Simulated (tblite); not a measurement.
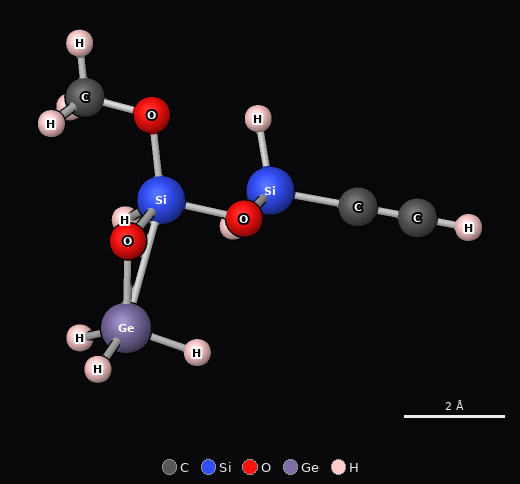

**Figure 1.** The starting structure (ball-and-stick view, seen at a tilt). Sticks mark near contacts.

# Geometry relaxation, with input and output: C3H10GeO3Si2 (part 1 of 3)

C3H10GeO3Si2, computed with GFN2-xTB geometry optimisation, gas phase (tblite 0.8.0).

It belongs to a series of runs on one base structure; here: Si replaced by Ge.

### The input
```
{"job": {"kind": "relax", "xc": "GFN2-xTB", "basis": "xTB"}, "charge": 0, "multiplicity": 1}
C      4.601400    -1.345600     0.543700
C      3.543100    -0.889500     0.135700
Si     1.983200    -0.222100    -0.451700
O      0.792800    -0.343600     0.781000
Si    -0.652200     0.342600     0.167500
O     -0.484700     2.066900     0.110900
C     -1.505300     2.602900    -0.689400
O     -1.961000    -0.052600     1.197200
Ge    -2.247800    -1.813600     0.955400
H      5.506000    -1.737900     0.899600
H      2.171300     1.191200    -0.823100
H      1.548000    -0.989000    -1.636000
H     -0.925400    -0.161600    -1.190200
H     -1.398600     3.703400    -0.700600
H     -1.426300     2.258700    -1.737400
H     -2.514700     2.369200    -0.255800
H     -3.409000    -2.263800     1.881700
H     -2.652600    -2.094300    -0.518500
H     -0.978100    -2.612300     1.322900
```

The first line tells a small driver script what to run in tblite; the rest is the geometry in Å.

Run on 1 CPU thread, shared host.

Launch command:
```bash
OMP_NUM_THREADS=1 python <driver script> task.json out
```

### The program's output
```
step      E/eV     max force
  0    -794.73429    3.407
  1    -794.94530    8.510
  2    -795.32035    1.679
  3    -795.41928    0.697
  4    -795.47541    0.532
  5    -795.52064    0.572
  6    -795.54356    0.654
  7    -795.57596    0.475
  8    -795.59868    0.404
  9    -795.62477    0.364
 10    -795.64261    0.339
 11    -795.65857    0.254
 12    -795.67314    0.263
 13    -795.68769    0.285
 14    -795.70449    0.318
 15    -795.72601    0.439
 16    -795.74782    0.451
 17    -795.76606    0.329
 18    -795.78064    0.281
 19    -795.79439    0.319
 20    -795.81121    0.321
 21    -795.82911    0.318
 22    -795.84403    0.303
 23    -795.85490    0.254
 24    -795.86388    0.259
 25    -795.87225    0.261
 26    -795.88001    0.198
 27    -795.88653    0.199
 28    -795.89229    0.169
 29    -795.89819    0.264
 30    -795.90421    0.282
 31    -795.90988    0.180
 32    -795.91458    0.144
 33    -795.91858    0.141
 34    -795.92287    0.211
 35    -795.92742    0.176
 36    -795.93166    0.178
 37    -795.93627    0.218
 38    -795.94253    0.245
 39    -795.95141    0.372
 40    -795.96258    0.380
 41    -795.97314    0.284
 42    -795.98068    0.214
 43    -795.98418    0.543
 44    -795.99025    0.243
 45    -795.99720    0.171
 46    -796.00504    0.188
 47    -796.00900    0.218
 48    -796.01262    0.188
 49    -796.01718    0.151
 50    -796.02017    0.127
 51    -796.02257    0.153
 52    -796.02495    0.192
 53    -796.02787    0.284
 54    -796.03178    0.161
 55    -796.03724    0.173
 56    -796.04032    0.127
 57    -796.04340    0.112
 58    -796.04634    0.101
 59    -796.04857    0.113
 60    -796.05083    0.162
 61    -796.05325    0.124
 62    -796.05675    0.123
 63    -796.05974    0.125
 64    -796.06341    0.129
 65    -796.06657    0.177
 66    -796.06880    0.214
 67    -796.07120    0.131
 68    -796.07336    0.105
 69    -796.07724    0.132
 70    -796.07972    0.142
 71    -796.08275    0.122
 72    -796.08456    0.181
 73    -796.08650    0.112
 74    -796.08850    0.112
 75    -796.09073    0.099
 76    -796.09152    0.090
 77    -796.09250    0.076
 78    -796.09374    0.060
 79    -796.09451    0.071
 80    -796.09513    0.057
 81    -796.09544    0.040
 82    -796.09568    0.034
 83    -796.09593    0.034
 84    -796.09625    0.042
 85    -796.09655    0.040
 86    -796.09678    0.051
 87    -796.09693    0.050
 88    -796.09708    0.050
 89    -796.09726    0.049
 90    -796.09751    0.040
 91    -796.09772    0.039
 92    -796.09796    0.035
 93    -796.09827    0.040
 94    -796.09871    0.063
 95    -796.09923    0.071
 96    -796.09972    0.054
 97    -796.09997    0.056
 98    -796.10022    0.034
 99    -796.10045    0.033
100    -796.10108    0.062
101    -796.10148    0.060
102    -796.10242    0.072
103    -796.10325    0.055
104    -796.10218    0.195
105    -796.10465    0.073
106    -796.10564    0.075
107    -796.10908    0.153
108    -796.11319    0.318
109    -796.11763    0.331
110    -796.11256    0.622
111    -796.12395    0.973
112    -796.12781    0.402
113    -796.13332    0.257
114    -796.14601    0.232
115    -796.13944    0.522
116    -796.15728    0.143
117    -796.15995    0.404
118    -796.16374    0.142
119    -796.16897    0.116
120    -796.17071    0.107
121    -796.17354    0.126
122    -796.17669    0.140
123    -796.17932    0.141
124    -796.18082    0.121
125    -796.18238    0.188
126    -796.18351    0.148
127    -796.18453    0.142
128    -796.18532    0.104
129    -796.18635    0.069
130    -796.18736    0.067
131    -796.18832    0.062
132    -796.18908    0.054
133    -796.18971    0.050
134    -796.19031    0.044
135    -796.19095    0.056
136    -796.19160    0.079
137    -796.19227    0.110
138    -796.19292    0.126
139    -796.19346    0.126
140    -796.19384    0.082
141    -796.19415    0.055
142    -796.19454    0.052
143    -796.19513    0.058
144    -796.19595    0.067
145    -796.19681    0.056
146    -796.19744    0.047
147    -796.19780    0.050
148    -796.19803    0.043
149    -796.19826    0.053
150    -796.19856    0.034
151    -796.19891    0.045
152    -796.19922    0.044
153    -796.19945    0.031
154    -796.19964    0.033
155    -796.19980    0.040
156    -796.19998    0.042
157    -796.20014    0.040
158    -796.20027    0.035
159    -796.20037    0.030
160    -796.20045    0.025
161    -796.20052    0.022
162    -796.20058    0.023
163    -796.20064    0.025
164    -796.20070    0.024
165    -796.20077    0.021
166    -796.20083    0.017
167    -796.20089    0.015
168    -796.20093    0.012
169    -796.20096    0.018
170    -796.20099    0.017
171    -796.20103    0.021
172    -796.20109    0.015
173    -796.20114    0.018
174    -796.20120    0.018
175    -796.20126    0.017
176    -796.20133    0.020
177    -796.20142    0.022
178    -796.20154    0.022
179    -796.20168    0.031
180    -796.20190    0.038
181    -796.20219    0.042
182    -796.20254    0.040
183    -796.20288    0.039
184    -796.20316    0.041
185    -796.20346    0.040
186    -796.20392    0.043
187    -796.20484    0.055
188    -796.20594    0.120
189    -796.20574    0.108
190    -796.20875    0.165
191    -796.21026    0.142
192    -796.21191    0.150
193    -796.21490    0.192
194    -796.21767    0.270
195    -796.22232    0.133
196    -796.22447    0.748
197    -796.21780    0.494
198    -796.22942    0.769
199    -796.23616    0.165
200    -796.23891    0.123
201    -796.24135    0.247
202    -796.24322    0.246
203    -796.24723    0.367
204    -796.24925    0.167
205    -796.25109    0.131
206    -796.25272    0.082
207    -796.25337    0.112
208    -796.25391    0.113
209    -796.25454    0.054
210    -796.25536    0.063
211    -796.25651    0.048
212    -796.25727    0.062
213    -796.25780    0.069
214    -796.25816    0.054
215    -796.25841    0.049
216    -796.25859    0.025
217    -796.25869    0.018
218    -796.25874    0.018
219    -796.25882    0.019
220    -796.25894    0.026
221    -796.25915    0.030
222    -796.25945    0.053
223    -796.25986    0.073
224    -796.26036    0.079
225    -796.26091    0.080
226    -796.26137    0.065
227    -796.26167    0.037
228    -796.26187    0.032
229    -796.26203    0.031
230    -796.26216    0.026
231    -796.26228    0.023
232    -796.26237    0.019
233    -796.26247    0.025
234    -796.26261    0.025
235    -796.26282    0.024
236    -796.26306    0.027
237    -796.26328    0.025
238    -796.26345    0.029
239    -796.26360    0.036
240    -796.26378    0.035
241    -796.26400    0.038
242    -796.26422    0.026
243    -796.26439    0.025
244    -796.26451    0.020
245    -796.26458    0.014
246    -796.26463    0.012
247    -796.26466    0.013
248    -796.26468    0.012
249    -796.26470    0.010
250    -796.26473    0.008
```

### Trajectory as extended XYZ (Å, eV, eV/Å), 25 of the 251 frames kept, from step=0 to step=250
```
19
Properties=species:S:1:pos:R:3:forces:R:3 step=0 energy=-794.73429
C     4.6014   -1.3456    0.5437   -1.9000   0.7990  -0.6980
C     3.5431   -0.8895    0.1357    2.7890  -1.3690   1.3990
Si    1.9832   -0.2221   -0.4517   -1.5800   0.6190   0.2820
O     0.7928   -0.3436    0.7810   -1.0390   1.1970  -2.4680
Si   -0.6522    0.3426    0.1675    0.5450   1.1120   2.1740
O    -0.4847    2.0669    0.1109   -0.5850  -2.8530  -0.2820
C    -1.5053    2.6029   -0.6894   -0.6180   0.8480   0.0800
O    -1.9610   -0.0526    1.1972    1.6580  -0.4240  -1.5940
Ge   -2.2478   -1.8136    0.9554   -0.1840  -0.5660   0.3670
H     5.5060   -1.7379    0.8996    0.1390  -0.0340   0.0060
H     2.1713    1.1912   -0.8231   -0.0600  -0.1850   0.1150
H     1.5480   -0.9890   -1.6360    0.0040  -0.0170   0.1720
H    -0.9254   -0.1616   -1.1902    0.0700   0.1590   0.3090
H    -1.3986    3.7034   -0.7006    0.0640  -0.3970   0.1270
H    -1.4263    2.2587   -1.7374   -0.1950   0.0150   0.4930
H    -2.5147    2.3692   -0.2558    0.7880   0.0870  -0.5350
H    -3.4090   -2.2638    1.8817    0.3850   0.4230  -0.2750
H    -2.6526   -2.0943   -0.5185    0.1530   0.2060   0.4980
H    -0.9781   -2.6123    1.3229   -0.4350   0.3790  -0.1700
19
Properties=species:S:1:pos:R:3:forces:R:3 step=10 energy=-795.64261
C     4.5949   -1.3572    0.5769   -0.0790   0.0110   0.0400
C     3.5054   -0.9393    0.2844    0.0350   0.0620  -0.0860
Si    2.0115   -0.1807   -0.4980   -0.0400  -0.0190   0.0850
O     0.7763   -0.2172    0.5752   -0.0710  -0.0460   0.0140
Si   -0.6780    0.3412    0.1577    0.0120  -0.1160  -0.3090
O    -0.5861    1.9511    0.1006   -0.2350  -0.2190  -0.1080
C    -1.5387    2.6291   -0.6794    0.0480   0.0190   0.0930
O    -1.8409   -0.2194    1.1340    0.1290   0.1520  -0.0620
Ge   -2.2476   -1.9169    0.9796    0.0510   0.0670   0.0030
H     5.5272   -1.7385    0.8836   -0.0310  -0.0200   0.0420
H     2.2023    1.2322   -0.8241    0.1610  -0.0790  -0.1010
H     1.5656   -1.0192   -1.6245    0.1970   0.0760  -0.0090
H    -0.9493   -0.1507   -1.2164   -0.0280   0.0820   0.1940
H    -1.3032    3.6884   -0.6016   -0.1450   0.0350  -0.0740
H    -1.4848    2.2919   -1.7210    0.0390   0.1730   0.1250
H    -2.5446    2.4152   -0.3115    0.0330   0.1820   0.0120
H    -3.3931   -2.1077    1.9132   -0.0180   0.0210   0.0950
H    -2.6424   -2.0739   -0.4576   -0.0450  -0.1540   0.0080
H    -0.9844   -2.6191    1.3213   -0.0130  -0.2270   0.0380
19
Properties=species:S:1:pos:R:3:forces:R:3 step=21 energy=-795.82911
C     4.5799   -1.3773    0.6812    0.1720  -0.0730   0.0740
C     3.5227   -0.8993    0.3646    0.0030  -0.0190  -0.0490
Si    2.0978   -0.1495   -0.5438    0.1400  -0.0040  -0.0890
O     0.7564   -0.1800    0.3797    0.1070   0.1740  -0.2420
Si   -0.7327    0.3080   -0.0259    0.0480  -0.1740   0.0290
O    -0.7680    1.9156    0.0588    0.1340  -0.2760  -0.0140
C    -1.6160    2.7627   -0.6523   -0.0520   0.1120   0.0580
O    -1.7261   -0.3525    1.0654   -0.0970  -0.1710  -0.1190
Ge   -2.2422   -2.0309    1.0679    0.0460   0.3140   0.0210
H     5.5006   -1.7973    0.9913   -0.2230   0.0770   0.0360
H     2.4572    1.2147   -0.9516   -0.0960  -0.0260   0.0880
H     1.8540   -0.9905   -1.7249   -0.0290   0.0040   0.0010
H    -1.0531   -0.2084   -1.3678    0.0340   0.1660   0.1310
H    -1.2701    3.7790   -0.4643   -0.0540   0.0570  -0.0960
H    -1.5745    2.5370   -1.7199   -0.0070   0.0870   0.0050
H    -2.6504    2.6640   -0.3139    0.0210  -0.0270   0.0220
H    -3.3312   -1.9460    2.0719   -0.1040  -0.1300   0.1210
H    -2.7119   -2.3101   -0.3204   -0.1390  -0.0710  -0.1050
H    -1.1023   -2.9299    1.3964    0.0940  -0.0210   0.1260
19
Properties=species:S:1:pos:R:3:forces:R:3 step=31 energy=-795.90988
C     4.5759   -1.3950    0.7620   -0.0760   0.0230  -0.0180
C     3.5612   -0.9072    0.3352    0.0030   0.0270  -0.0530
Si    2.1938   -0.1256   -0.6507    0.0430  -0.0230   0.0450
O     0.8061   -0.1019    0.2039   -0.0110  -0.0350  -0.1220
Si   -0.7283    0.2868   -0.1269   -0.0120  -0.0260   0.0770
O    -0.8068    1.8897   -0.0021    0.0700   0.0200   0.0450
C    -1.6426    2.8201   -0.6229    0.0210   0.0220   0.0210
O    -1.6798   -0.4481    0.9641   -0.0280  -0.0730  -0.0510
Ge   -2.2783   -2.0839    1.1176    0.0810   0.1580   0.0270
H     5.4514   -1.8305    1.1580   -0.1100   0.0350   0.0440
H     2.5502    1.2612   -0.9800   -0.0090  -0.1060  -0.0170
H     1.9850   -0.9941   -1.8236    0.0010   0.1170   0.0380
H    -1.1024   -0.1676   -1.4604    0.0330  -0.0200  -0.0840
H    -1.2693    3.8186   -0.3961    0.0760   0.0210   0.0920
H    -1.6284    2.6908   -1.7069   -0.0770  -0.0830  -0.0090
H    -2.6682    2.7421   -0.2575   -0.0220  -0.0990  -0.0190
H    -3.3233   -1.9805    2.1806   -0.0270   0.0740   0.0120
H    -2.8417   -2.4692   -0.2156   -0.0490  -0.0250  -0.0370
H    -1.1643   -2.9964    1.5139    0.0920  -0.0070   0.0080
19
Properties=species:S:1:pos:R:3:forces:R:3 step=42 energy=-795.98068
C     4.4573   -1.3867    0.8806   -0.0830   0.0140   0.0980
C     3.5499   -0.8813    0.2752   -0.1880   0.0160  -0.1020
Si    2.2536   -0.0971   -0.8017    0.0670  -0.0480  -0.0020
O     0.8216   -0.1702   -0.0284    0.0980  -0.0630   0.0040
Si   -0.7155    0.2462   -0.2913    0.1330   0.0170   0.0240
O    -0.7384    1.8327   -0.0207   -0.0670   0.0510  -0.0660
C    -1.6379    2.7787   -0.5143    0.0210   0.0920  -0.0430
O    -1.6841   -0.5064    0.7654    0.0760   0.0620  -0.1150
Ge   -2.2617   -2.0876    1.1676   -0.0710   0.0220   0.0350
H     5.2125   -1.8224    1.4699    0.0390  -0.0080  -0.0340
H     2.6616    1.2882   -1.0637   -0.0960  -0.0170   0.0320
H     2.0864   -0.8653   -2.0444    0.0600   0.0070   0.0400
H    -1.0778   -0.1027   -1.6611   -0.0640  -0.0210   0.0240
H    -1.2618    3.7654   -0.2460   -0.0290   0.0430   0.1310
H    -1.6881    2.7258   -1.6028   -0.0720  -0.0710  -0.0660
H    -2.6434    2.6397   -0.1068    0.0960  -0.0370   0.0270
H    -3.2582   -1.7942    2.2436    0.0410   0.0060   0.1120
H    -2.9843   -2.6249   -0.0343    0.0950  -0.0640  -0.0650
H    -1.1014   -2.9287    1.6058   -0.0560  -0.0020  -0.0340
19
Properties=species:S:1:pos:R:3:forces:R:3 step=52 energy=-796.02495
C     4.2909   -1.3678    1.0097    0.0270  -0.0300  -0.0230
C     3.4962   -0.9023    0.2369   -0.0150   0.0160   0.0140
Si    2.3067   -0.0920   -0.9277    0.0080  -0.0190   0.0240
O     0.8575   -0.2459   -0.2041   -0.0170  -0.0180  -0.0170
Si   -0.6616    0.2312   -0.4349   -0.0440   0.0170  -0.0420
O    -0.6469    1.8081   -0.0879   -0.1320  -0.0440  -0.1330
C    -1.6269    2.7445   -0.4313   -0.0190   0.0630  -0.0110
O    -1.6647   -0.5610    0.5552   -0.0240   0.0430   0.0300
Ge   -2.2581   -2.0509    1.1979   -0.0340  -0.0140   0.0470
H     4.9892   -1.7919    1.6740   -0.0220  -0.0030   0.0050
H     2.6720    1.3149   -1.1010   -0.0330   0.0270   0.0190
H     2.2258   -0.7844   -2.2183    0.0360  -0.0420   0.0260
H    -1.0815   -0.0553   -1.8039    0.0170   0.0290   0.0180
H    -1.2772    3.7227   -0.0977   -0.0310  -0.0090   0.0090
H    -1.7757    2.7647   -1.5147    0.0250   0.0120   0.0360
H    -2.5905    2.5222    0.0373    0.1140  -0.0600   0.0510
H    -3.1492   -1.6203    2.3340    0.0550   0.0050  -0.1120
H    -3.0203   -2.7617    0.1083    0.0160   0.0770   0.0270
H    -1.0954   -2.8655    1.6609    0.0730  -0.0470   0.0320
```

Cost: the GFN2-xTB geometry optimisation behind this (19 atoms in its input) needed 2.8 s of wall time on one thread of Arm Neoverse V1, with a peak memory of 0.24 GiB. The machine was shared with other jobs.
